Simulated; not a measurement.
# 5 H2O + 5 NH3 in a periodic box: molecular dynamics

Purpose: to see how the packed molecules move, order and perhaps react. The start is relaxed first. Runs: 260 steps of 0.5 fs under a Langevin thermostat at 300 K; 390 steps of 0.5 fs under a Langevin thermostat at 300 K. The molecules were packed at random to 0.843 g/cm³.

Method: DFT PBE, plane waves, PAW, scalar-relativistic, no spin polarisation.

## Step 1: The structure to begin with

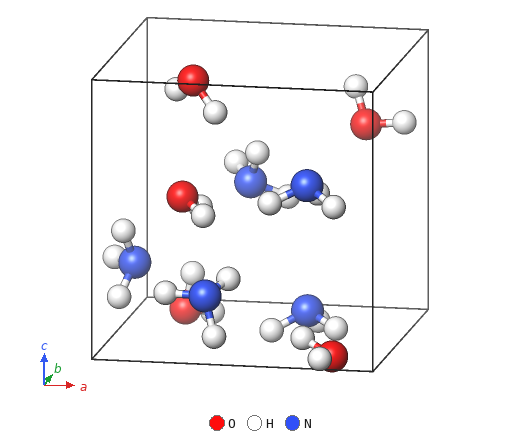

Start, viewed slightly off an axis; oxygen red, hydrogen white, nitrogen blue. Each atom of the cell is drawn once.

The coordinates stand in the first input below.

## Step 2: Preparing the start

The input, input.yaml:

```yaml
accuracy: low
crystal:
  lattice:
    - [7.013579, 0.0, 0.0]
    - [0.0, 7.013579, 0.0]
    - [0.0, 0.0, 7.013579]
  atoms:
    - { symbol: O, position: [0.2719656, 0.3312831, 0.9120782] }
    - { symbol: H, position: [0.193537, 0.430155, 0.8560024] }
    - { symbol: H, position: [0.3572265, 0.294315, 0.8099256] }
    - { symbol: O, position: [0.2377839, 0.310277, 0.4998948] }
    - { symbol: H, position: [0.2789486, 0.4275053, 0.4396106] }
    - { symbol: H, position: [0.3294114, 0.2164714, 0.4565806] }
    - { symbol: O, position: [0.814488, 0.0857176, 0.0036546] }
    - { symbol: H, position: [0.6982204, 0.1421224, 0.0523532] }
    - { symbol: H, position: [0.7969453, -0.049752, 0.0239384] }
    - { symbol: O, position: [0.1502921, 0.8073292, -0.0148187] }
    - { symbol: H, position: [0.2251284, 0.9186326, -0.047717] }
    - { symbol: H, position: [0.1803867, 0.784926, 0.1180858] }
    - { symbol: O, position: [0.7779621, 0.884101, 0.6547572] }
    - { symbol: H, position: [0.9150902, 0.8766577, 0.6693065] }
    - { symbol: H, position: [0.7333653, 0.9249907, 0.7788957] }
    - { symbol: "N", position: [0.6928036, 0.2490278, 0.5727076] }
    - { symbol: H, position: [0.7046351, 0.3820103, 0.5161976] }
    - { symbol: H, position: [0.8026775, 0.1716746, 0.5182839] }
    - { symbol: H, position: [0.5714918, 0.1919345, 0.5175576] }
    - { symbol: "N", position: [0.3928998, 0.754078, 0.4611605] }
    - { symbol: H, position: [0.5161004, 0.8033382, 0.4027414] }
    - { symbol: H, position: [0.3180913, 0.8709529, 0.5031329] }
    - { symbol: H, position: [0.4304291, 0.6839863, 0.5823894] }
    - { symbol: "N", position: [1.0219123, 0.5456045, 0.2032664] }
    - { symbol: H, position: [0.9844209, 0.4517892, 0.0992913] }
    - { symbol: H, position: [0.99415, 0.4798528, 0.3294556] }
    - { symbol: H, position: [0.9289018, 0.6563973, 0.1936891] }
    - { symbol: "N", position: [0.6286583, 0.5832687, 0.048076] }
    - { symbol: H, position: [0.6408084, 0.7129695, -0.0155465] }
    - { symbol: H, position: [0.744569, 0.5065916, 0.0068078] }
    - { symbol: H, position: [0.513605, 0.518892, -0.0122242] }
    - { symbol: "N", position: [0.3625685, 0.0843267, 0.2000999] }
    - { symbol: H, position: [0.2187165, 0.1022844, 0.2014619] }
    - { symbol: H, position: [0.4200177, 0.2126854, 0.2353327] }
    - { symbol: H, position: [0.3992842, 0.0597423, 0.0620227] }
basis:
  ecutwfc: 420.0
kpoints:
  mp_grid: { grid: [1, 1, 1] }
hamiltonian:
  xc: pbe
scf:
  occupations: { method: fermi_dirac, width: 0.02 }
  lower_state_search: "off"
relax:
  f_tol: 0.3
  max_steps: 15
  adjacent_minimum: "off"
output:
  write_density: true
  write_potential: true
  elf: true
  volumetric_format: npy
```

Launch:

```sh
$ dft run input.yaml --threads 1 --pin off --max-ram 3072MiB --backend cpu --events-out ev --progress --plain --runs-dir out
```

Standard output, shortened:

```text
Warning: RAYON_NUM_THREADS=1 ignored (pool sized by the plan → 1); use --threads N
[...]
Pseudopotentials: kind: paw
Pseudopotential: O, paw, valence charge 6, recommended cutoff 420 eV (normal), O.paw
Pseudopotential: H, paw, valence charge 1, recommended cutoff 420 eV (normal), H.paw
Pseudopotential: N, paw, valence charge 5, recommended cutoff 420 eV (normal), N.paw
Functional definition: PBE
[...]
Crystal: 35 atoms, lattice volume = 345.000 Å³
Basis set: ecut = 420 eV, 6763 PW (Γ), exchange–correlation on 96×96×96 points (8 copies of the dense FFT grid, shifted against one another)
Bands: 75, of which v1, the nominal top of the filled ones, is band 40 counted from 1 (39 counted from 0)
Symmetry: 1 space group operations
[...]
relax step   5: F+E_penalty+E_count = -5161.10354758 eV  Δ(F+E_penalty+E_count) = -4.363e-1 eV  max|allowed force component| = 1.062e0 eV/Å  Δτ_max = 0.1924 Å  (6 SCF iters, dr2 threshold 1.00e-4 eV, accepted)
[...]
relax step   7: F+E_penalty+E_count = -5161.61862256 eV  Δ(F+E_penalty+E_count) = -2.077e-1 eV  max|allowed force component| = 7.608e-1 eV/Å  Δτ_max = 0.2000 Å  (6 SCF iters, dr2 threshold 1.00e-4 eV, accepted)
[...]
relax step   8: F+E_penalty+E_count = -5161.81987684 eV  Δ(F+E_penalty+E_count) = -2.013e-1 eV  max|allowed force component| = 6.747e-1 eV/Å  Δτ_max = 0.1947 Å  (6 SCF iters, dr2 threshold 1.00e-4 eV, accepted)
[...]
relax step   9: F+E_penalty+E_count = -5161.96866942 eV  Δ(F+E_penalty+E_count) = -1.488e-1 eV  max|allowed force component| = 6.914e-1 eV/Å  Δτ_max = 0.1927 Å  (6 SCF iters, dr2 threshold 1.00e-4 eV, accepted)
[...]
```

## Step 3: More of the same log: start relaxed

Output, continued:

```text
preconditioner: auto → Resta (q_TF=auto, 2.138 Å⁻¹)  ε∞=2.1  [insulator: Δε(μ)=3.875 eV  Ē_g=16.929 eV  σ=0.020 eV  W_gap=1.00  n_scr=56 (ndim 8)  ℏωp=17.9 eV  f_vac=0.248  D(μ)=0.00/eV (n_scr^D=0)  ε∞_Penn≈2.1]
relax step  10: F+E_penalty+E_count = -5162.10433754 eV  Δ(F+E_penalty+E_count) = -1.357e-1 eV  max|allowed force component| = 6.443e-1 eV/Å  Δτ_max = 0.2000 Å  (6 SCF iters, dr2 threshold 1.00e-4 eV, accepted)
preconditioner: auto → Resta (q_TF=auto, 2.138 Å⁻¹)  ε∞=2.1  [insulator: Δε(μ)=3.976 eV  Ē_g=16.897 eV  σ=0.020 eV  W_gap=1.00  n_scr=56 (ndim 8)  ℏωp=17.9 eV  f_vac=0.251  D(μ)=0.00/eV (n_scr^D=0)  ε∞_Penn≈2.1]
relax step  11: F+E_penalty+E_count = -5162.19989335 eV  Δ(F+E_penalty+E_count) = -9.556e-2 eV  max|allowed force component| = 1.853e0 eV/Å  Δτ_max = 0.1977 Å  (6 SCF iters, dr2 threshold 1.00e-4 eV, accepted)
preconditioner: auto → Resta (q_TF=auto, 2.138 Å⁻¹)  ε∞=2.1  [insulator: Δε(μ)=4.061 eV  Ē_g=17.018 eV  σ=0.020 eV  W_gap=1.00  n_scr=56 (ndim 8)  ℏωp=17.9 eV  f_vac=0.260  D(μ)=0.00/eV (n_scr^D=0)  ε∞_Penn≈2.1]
relax step  12: F+E_penalty+E_count = -5162.42533353 eV  Δ(F+E_penalty+E_count) = -2.254e-1 eV  max|allowed force component| = 7.531e-1 eV/Å  Δτ_max = 0.2000 Å  (6 SCF iters, dr2 threshold 1.00e-4 eV, accepted)
preconditioner: auto → Resta (q_TF=auto, 2.138 Å⁻¹)  ε∞=2.1  [insulator: Δε(μ)=4.048 eV  Ē_g=17.024 eV  σ=0.020 eV  W_gap=1.00  n_scr=56 (ndim 8)  ℏωp=17.9 eV  f_vac=0.260  D(μ)=0.00/eV (n_scr^D=0)  ε∞_Penn≈2.1]
relax step  13: F+E_penalty+E_count = -5162.54432207 eV  Δ(F+E_penalty+E_count) = -1.190e-1 eV  max|allowed force component| = 3.580e-1 eV/Å  Δτ_max = 0.2000 Å  (6 SCF iters, dr2 threshold 9.36e-5 eV, accepted)
preconditioner: auto → Resta (q_TF=auto, 2.138 Å⁻¹)  ε∞=2.1  [insulator: Δε(μ)=4.027 eV  Ē_g=17.040 eV  σ=0.020 eV  W_gap=1.00  n_scr=56 (ndim 8)  ℏωp=17.9 eV  f_vac=0.261  D(μ)=0.00/eV (n_scr^D=0)  ε∞_Penn≈2.1]
relax step  14: F+E_penalty+E_count = -5162.63738074 eV  Δ(F+E_penalty+E_count) = -9.306e-2 eV  max|allowed force component| = 2.960e-1 eV/Å  Δτ_max = 0.2000 Å  (9 SCF iters, accepted)
NSCF: frozen V_eff on 1 k-points
the band table was solved once a step of the walk had ended and its energy, with any forces and stress, was formed, with the checks that follow a solve (469 applications of the Hamiltonian). They found nothing against the state; the energy, forces and stress were not computed again (output.eigenvalues in the input reference)
WARN: The input density's exchange-correlation potential varies sharply where the density is thin. Do not read a vacuum level from v_tot or v_xc, or from such a field of the output density. On a cell that repeats whose density bears no net charge and no dipole along the vacuum's axis use v_es (v_loc + v_h of the components); under efield.dipole_correction with no amplitude use v_es + v_field, which holds any external_charges[].barrier, or the levels of the report's work_function block, which leave it out; under a non-zero efield.amplitude the vacuum is tilted and has no level; on a cell that repeats and bears such a dipole with no correction it is tilted too, and efield.dipole_correction with no amplitude gives each side of its ramp a level where efield: is served; in a cell that repeats whose density bears a net charge (total_charge, or a fill off its count) it is curved and has none; of a slab under crystal.periodic whose density bears no net charge use v_es, which has a level on each side, short of where the two are joined; of another it falls or rises all the way out and has none; of a slab beside external_charges read slab_vacuum_level instead, which it has where they leave it neutral. The grid or the basis barely resolves most such structure, and the values can differ between equally converged runs; as a rule a tighter scf.convergence.dr2_threshold does not remove it. Where the density itself ripples (under the LDA too) a higher basis.ecutwfc lessens it. The files hold the spikes' plane waves up to the density's cutoff. Files: v_tot and the like, and their columns of v_z.tsv (output.write_potential); v_xc and the like, and their columns of v_comp_z.tsv (output.write_potential_components); where files of the output density stand in their place, no point of their own thin density is over the threshold below, and this is of outcome.potential() and, of a run that writes arrays (npy), the arrays of these names. Measured: with its Gaussian average of σ = 0.25 Å subtracted twice, the exchange-correlation potential is over 0.1 eV at 360 of the grid points where the equally averaged density (valence and model cores) is under 1e-3 e/Å³, and 1.90 eV at the most among them, at an averaged density of 6.4e-4 e/Å³. See output.write_potential in the manual, Limitations
Free energy (F): -5162.637381 eV
Harris-Foulkes:  -5162.637381 eV  (|F-HF|=1.38e-9)
Internal energy: -5162.637381 eV  (E = F + TS)
E sigma→0 (E₀):  -5162.637381 eV
Fermi energy:    -0.171431 eV
--- Per-component energies (eV) ---
  E_band       = -731.845938
  E_kinetic    = 1883.316349
  E_local      = -5663.990925  (includes V_loc(G=0)·N_el)
  E_nonlocal   = 512.375903
  E_hartree    = 1984.585049
  E_xc         = -888.745063
  E_vxc        = -1134.735719  (∫ρ·V_xc dr)
  E_paw        = -1446.413264  (= ΣΔE_a)
  E_vpaw       = -297.965539  (= ΣTr[D̂ρ^β])
  E_aug_tail   = -0.017741  (compensation charges beyond the density's cutoff)
  E_ewald      = -1543.747688
  E_smearing   = -0.000000  (= −TS)
  E_closure    = 0.000000  (closes the sum)
  Σ components = -5162.637381   (vs F -5162.637381, Δ=0.00e0)
--- Forces (eV/Å), atoms counted from 1 ---
  atom   1  O     -0.01699867    -0.01179942    -0.03060970
  atom   2  H     -0.01209893    -0.01443005     0.03461712
  atom   3  H      0.00346665     0.02400941    -0.02367414
  atom   4  O      0.01342875    -0.04012162    -0.01624507
  atom   5  H     -0.01050005     0.04167721     0.01198902
  atom   6  H      0.00050138    -0.00245168    -0.00202173
  atom   7  O     -0.03167485    -0.21933605     0.00828690
  atom   8  H      0.08773879    -0.02716821    -0.11909229
  atom   9  H     -0.05103962     0.20741715     0.11521618
  atom  10  O      0.13635504     0.05405094     0.04602716
  atom  11  H     -0.13222626    -0.06014126    -0.02095250
  atom  12  H     -0.02301816    -0.01187729    -0.06606153
  atom  13  O      0.01774390     0.15546503     0.06106444
  atom  14  H      0.01761926    -0.02223416    -0.00540512
  atom  15  H      0.02406038    -0.14113802    -0.04511015
  atom  16  N     -0.00447133     0.17654343    -0.09417478
  atom  17  H      0.07529992    -0.29604235    -0.03496409
[...]
  atom  18  H     -0.07818693     0.05308317     0.06254757
  atom  19  H      0.01118356     0.08602786     0.08855588
  atom  20  N      0.01717973     0.03648491    -0.03894205
  atom  21  H      0.00038680     0.01597101     0.00986751
  atom  22  H      0.02053446    -0.00487116    -0.01013810
  atom  23  H      0.00296487    -0.00949995    -0.03316570
  atom  24  N     -0.05153170    -0.06341511    -0.01579676
  atom  25  H      0.01001362     0.08807663     0.06929727
  atom  26  H     -0.01719508     0.00441650    -0.02069288
  atom  27  H      0.04776903    -0.00662337     0.03494201
  atom  28  N      0.04743589    -0.06104808    -0.10621360
  atom  29  H     -0.02595142    -0.00906118     0.05179844
  atom  30  H     -0.03830803     0.05223896     0.06285658
  atom  31  H     -0.04745066     0.01185503     0.00829398
  atom  32  N      0.00391044     0.00328728     0.00759322
  atom  33  H      0.01883105    -0.01145210    -0.01893041
  atom  34  H     -0.00155146    -0.01981705     0.03259809
  atom  35  H     -0.01423848     0.02189999    -0.00337152
  max |Σ_I F_I| component: 2.36e-5 eV/Å
--- Band table (eV) ---
  k-point 0: bands = ["-21.2867", "-20.9577", "-20.8552", "-20.4028", "-20.3033", "-17.6383", "-17.5819", "-17.5521", "-17.2387", "-16.8731", "-9.1598", "-9.0933", "-8.8212", "-8.5938", "-8.4127", "-7.9042", "-7.8720", "-7.7599", "-7.7146", "-7.6613", "-7.5800", "-7.4888", "-7.3257", "-6.8996", "-6.8147", "-6.0788", "-5.6872", "-5.3951", "-4.8534", "-4.7472", "-3.7154", "-3.3239", "-3.2224", "-3.1498", "-2.9335", "-2.8713", "-2.7607", "-2.6177", "-2.5815", "-2.1938", "1.8509", "4.3565", "4.6507", "4.8240", "5.2474", "5.5710", "5.7867", "6.2013", "6.2563", "6.3240", "6.5706", "6.9606", "7.0993", "7.2683", "7.3853", "7.6370", "7.8927", "8.0483", "8.2838", "8.4233", "8.6926", "8.9578", "8.9936", "9.2978", "9.4575", "9.5790", "9.8949", "9.9606", "10.0595", "10.3267", "10.4155", "10.5760", "10.7892", "11.0602", "11.1537"]
--- Relaxed structure (14 steps of the walk, 14 accepted, 0 SCFs on fresh bases) ---
  F+E_penalty+E_count = -5162.63738074 eV   max|allowed force component| = 2.960e-1 eV/Å
  atoms:
    - { symbol: O, position: [0.24844938782296616, 0.3812059814974044, 0.8762436649114187] }
    - { symbol: H, position: [0.15106116560476224, 0.47865911380055076, 0.890411369171742] }
    - { symbol: H, position: [0.25800757872062163, 0.36304081280410083, 0.7351152530710713] }
    - { symbol: O, position: [0.27072754504108204, 0.3837695583605644, 0.49857305329322305] }
    - { symbol: H, position: [0.35696396644922623, 0.49949679379394357, 0.47779416590716756] }
    - { symbol: H, position: [0.31191412197418406, 0.2866096524179276, 0.4040397194839749] }
    - { symbol: O, position: [0.872399297848404, 0.1281081652987586, 0.11032768129843849] }
    - { symbol: H, position: [0.7802319306072497, 0.07969405741143776, 0.2014751958834488] }
    - { symbol: H, position: [0.9274480885955201, 0.011337521120720137, 0.051297287482914566] }
    - { symbol: O, position: [0.05433550412544671, 0.7991973987939804, -0.028604028564047087] }
    - { symbol: H, position: [0.18866236604772577, 0.8340039316350711, -0.03141323049079064] }
    - { symbol: H, position: [0.03764784175412216, 0.6968362091535303, 0.07976526289819218] }
    - { symbol: O, position: [0.7701726774608331, 0.8531830711654603, 0.6895519180319315] }
    - { symbol: H, position: [0.8834687714868146, 0.8364825719197592, 0.7696587711320886] }
    - { symbol: H, position: [0.752608690902828, 0.9943243848919111, 0.6748488961026339] }
    - { symbol: N, position: [0.715472173487025, 0.22634135554233958, 0.5704636879568752] }
    - { symbol: H, position: [0.6733719772607581, 0.3519024049494748, 0.6331796783629371] }
    - { symbol: H, position: [0.8426121847047169, 0.2534181566285977, 0.5039072818678132] }
    - { symbol: H, position: [0.6173221443975269, 0.20107371695813053, 0.46509032332181593] }
    - { symbol: N, position: [0.47183314025692036, 0.7031138461112159, 0.4339301156938495] }
    - { symbol: H, position: [0.515625822595418, 0.6926566067038379, 0.29360290117418447] }
    - { symbol: H, position: [0.37567054671702144, 0.8120271399228555, 0.4423298652549874] }
    - { symbol: H, position: [0.585530158606073, 0.7425419640447866, 0.5180120583248136] }
    - { symbol: N, position: [0.9847940012356977, 0.535171109563416, 0.2298854237455501] }
    - { symbol: H, position: [0.9563435796930954, 0.40447275462457555, 0.16859434826002692] }
    - { symbol: H, position: [1.0804160282599975, 0.505746629929568, 0.33811097510791693] }
    - { symbol: H, position: [0.8603259898536896, 0.5795983106563704, 0.2913480503842864] }
    - { symbol: N, position: [0.5888404410528696, 0.6149210739127288, 0.009787158213602496] }
    - { symbol: H, position: [0.6309845965510156, 0.7060655809392123, -0.0974893110952869] }
    - { symbol: H, position: [0.6942626510007707, 0.5141824900570129, 0.01557649968739544] }
    - { symbol: H, position: [0.47297687865761373, 0.5410731819574676, -0.04186280892363661] }
    - { symbol: N, position: [0.3418300444866234, 0.11975767766762656, 0.20013507811905687] }
    - { symbol: H, position: [0.2138873261302815, 0.05261959994228084, 0.2187624822721465] }
    - { symbol: H, position: [0.32282897998180654, 0.20630356861923496, 0.08246970428909396] }
    - { symbol: H, position: [0.43846510062929234, 0.017202607204147093, 0.16353300836916446] }
```

It took 38 s on 1 thread of Arm Neoverse V2, shared host; peak memory 0.45 GiB.

Step by step:

| step | energy from step 1 (eV/cell) | largest force component (eV/Å) |
| --- | --- | --- |
| 1 | 0.0000 | 0.9213 |
| 2 | -0.7429 | 1.5462 |
| 3 | -1.3329 | 1.4383 |
| 4 | -1.7850 | 1.4743 |
| 5 | -2.2213 | 1.0623 |
| 6 | -2.5287 | 0.9408 |
| 7 | -2.7364 | 0.7608 |
| 8 | -2.9376 | 0.6747 |
| 9 | -3.0864 | 0.6914 |
| 10 | -3.2221 | 0.6443 |
| 11 | -3.3176 | 1.8533 |
| 12 | -3.5431 | 0.7531 |
| 13 | -3.6621 | 0.3580 |
| 14 | -3.7551 | 0.2960 |

Step 1 is the start.

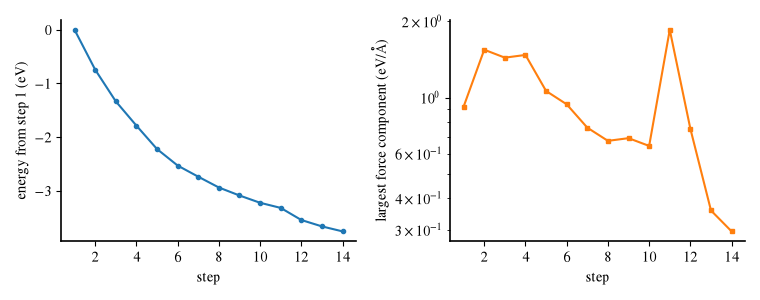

Energy and largest force along the relaxation.

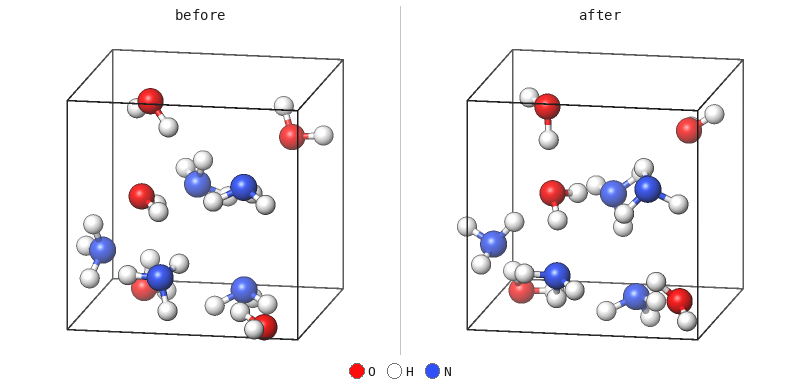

The structure before (left) and after (right), drawn at the same scale. Each atom of the cell is drawn once.

The largest move, 1.27 Å, is shared by several atoms, H8 among them.

## Step 4: Run 1

260 steps of 0.5 fs under a Langevin thermostat at 300 K, from the relaxed start.

The input, input.yaml:

```yaml
accuracy: low
crystal:
  lattice:
    - [7.013579, 0.0, 0.0]
    - [0.0, 7.013579, 0.0]
    - [0.0, 0.0, 7.013579]
  atoms:
    - { symbol: O, position: [0.24844939, 0.38120598, 0.87624366] }
    - { symbol: H, position: [0.15106117, 0.47865911, 0.89041137] }
    - { symbol: H, position: [0.25800758, 0.36304081, 0.73511525] }
    - { symbol: O, position: [0.27072755, 0.38376956, 0.49857305] }
    - { symbol: H, position: [0.35696397, 0.49949679, 0.47779417] }
    - { symbol: H, position: [0.31191412, 0.28660965, 0.40403972] }
    - { symbol: O, position: [0.8723993, 0.12810817, 0.11032768] }
    - { symbol: H, position: [0.78023193, 0.07969406, 0.2014752] }
    - { symbol: H, position: [0.92744809, 0.01133752, 0.05129729] }
    - { symbol: O, position: [0.0543355, 0.7991974, -0.02860403] }
    - { symbol: H, position: [0.18866237, 0.83400393, -0.03141323] }
    - { symbol: H, position: [0.03764784, 0.69683621, 0.07976526] }
    - { symbol: O, position: [0.77017268, 0.85318307, 0.68955192] }
    - { symbol: H, position: [0.88346877, 0.83648257, 0.76965877] }
    - { symbol: H, position: [0.75260869, 0.99432438, 0.6748489] }
    - { symbol: "N", position: [0.71547217, 0.22634136, 0.57046369] }
    - { symbol: H, position: [0.67337198, 0.3519024, 0.63317968] }
    - { symbol: H, position: [0.84261218, 0.25341816, 0.50390728] }
    - { symbol: H, position: [0.61732214, 0.20107372, 0.46509032] }
    - { symbol: "N", position: [0.47183314, 0.70311385, 0.43393012] }
    - { symbol: H, position: [0.51562582, 0.69265661, 0.2936029] }
    - { symbol: H, position: [0.37567055, 0.81202714, 0.44232987] }
    - { symbol: H, position: [0.58553016, 0.74254196, 0.51801206] }
    - { symbol: "N", position: [0.984794, 0.53517111, 0.22988542] }
    - { symbol: H, position: [0.95634358, 0.40447275, 0.16859435] }
    - { symbol: H, position: [1.08041603, 0.50574663, 0.33811098] }
    - { symbol: H, position: [0.86032599, 0.57959831, 0.29134805] }
    - { symbol: "N", position: [0.58884044, 0.61492107, 0.00978716] }
    - { symbol: H, position: [0.6309846, 0.70606558, -0.09748931] }
    - { symbol: H, position: [0.69426265, 0.51418249, 0.0155765] }
    - { symbol: H, position: [0.47297688, 0.54107318, -0.04186281] }
    - { symbol: "N", position: [0.34183004, 0.11975768, 0.20013508] }
    - { symbol: H, position: [0.21388733, 0.0526196, 0.21876248] }
    - { symbol: H, position: [0.32282898, 0.20630357, 0.0824697] }
    - { symbol: H, position: [0.4384651, 0.01720261, 0.16353301] }
basis:
  ecutwfc: 420.0
kpoints:
  mp_grid: { grid: [1, 1, 1] }
hamiltonian:
  xc: pbe
scf:
  occupations: { method: fermi_dirac, width: 0.02 }
  lower_state_search: "off"
md:
  timestep: 0.5
  n_steps: 260
  ensemble: nvt_langevin
  temperature: 300.0
  initial_velocities: maxwell_boltzmann
  seed: 987602
  friction: 0.02
```

Launch:

```sh
$ dft run input.yaml --threads 1 --pin off --max-ram 3072MiB --backend cpu --events-out ev --progress --plain --runs-dir out
```

Standard output, shortened:

```text
Warning: md: disabling space-group detection — thermal motion breaks the input geometry's symmetry, so no spatial operation reduces the k-mesh or symmetrises the density; time reversal is kept, so that k and −k are solved as one point where they differ and the mesh holds both, and exact [...]
Warning: RAYON_NUM_THREADS=1 ignored (pool sized by the plan → 1); use --threads N
[...]
[... 3 set-up lines as earlier in the session ...]
[...]
Bands: 75, of which v1, the nominal top of the filled ones, is band 40 counted from 1 (39 counted from 0)
[... 1 set-up line as earlier in the session ...]
k-points: 1
[...]
SCF iter   1: F=—  HF=-5162.653663 eV  |F-HF|=—  |Δ(HF+E_count)|=         —  Δρ=2.92e-3  dr2=3.24e-2  ethr=1.77e-3  ⟨swp⟩=6.0  Hψ=347  notcnv=0  defer=10
[...]
md step     0: t =     0.00 fs  T =   291.4 K  F+E_penalty+E_count = -5162.63738074 eV  E_kin = 1.318452 eV  (8 SCF iters)
[...]
md step     4: t =     2.00 fs  T =   208.0 K  F+E_penalty+E_count = -5162.24196895 eV  E_kin = 0.940832 eV  (8 SCF iters)
md step     5: t =     2.50 fs  T =   200.5 K  F+E_penalty+E_count = -5162.14856430 eV  E_kin = 0.907189 eV  (6 SCF iters)
```

(Continued in part 2 of 3.)
